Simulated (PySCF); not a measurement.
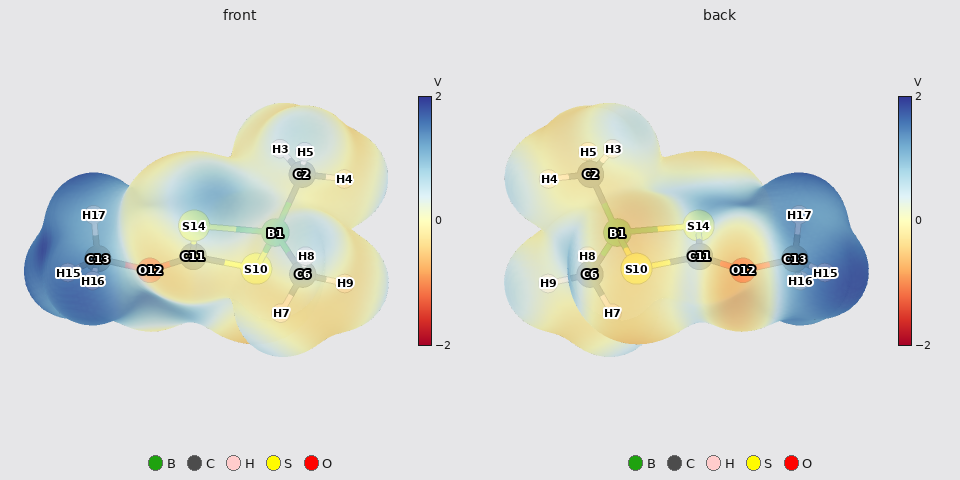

Figure 1: C$_{4}$H$_{9}$BOS$_{2}$. The molecular electrostatic potential painted on the density surface at 0.004 e/bohr³, seen from the front and from behind; red is negative and blue positive.

Geometry: PBE0-D3(BJ)/def2-SVP.

These are results of CAM-B3LYP/def2-SVPD, SCF density, gas phase (PySCF 2.14.0), not measurements.

Input file:

```
{"job": {"kind": "uv", "xc": "CAM-B3LYP", "basis": "def2-SVPD", "ip": false, "nstates": 10}, "charge": 0, "multiplicity": 1}
B      1.094070     0.345102     0.355674
C      1.395294     0.429016     1.916439
H      0.491043     0.484253     2.541767
H      2.007872     1.320473     2.135210
H      1.979392    -0.447768     2.244480
C      2.300975     0.260980    -0.678034
H      1.983180     0.197623    -1.730128
H      2.930660    -0.619335    -0.463076
H      2.948615     1.148736    -0.577132
S     -0.273725     1.718782    -0.207772
C     -1.173189     0.308995    -0.425721
O     -2.408756     0.347461    -0.851479
C     -3.112128    -0.875524    -1.008603
S     -0.297934    -1.086861    -0.037075
H     -4.120167    -0.606984    -1.341961
H     -2.616430    -1.508169    -1.760786
H     -3.157290    -1.417361    -0.051541
```

Launched as:

```sh
OMP_NUM_THREADS=1 python probes_run.py task.json out
```

Question: Describe the electrostatic potential map.

Answer: The most negative region (about −0.6 V) lies over O12, the most positive (about +1.8 V) over C13 and H15.

Cost: the TDDFT CAM-B3LYP/def2-SVPD run behind this (17 atoms in its input) took 3 min on one thread of Intel Xeon at 2.5 GHz, with a peak memory of 1.2 GiB. The host was shared with other jobs, which can slow a run.
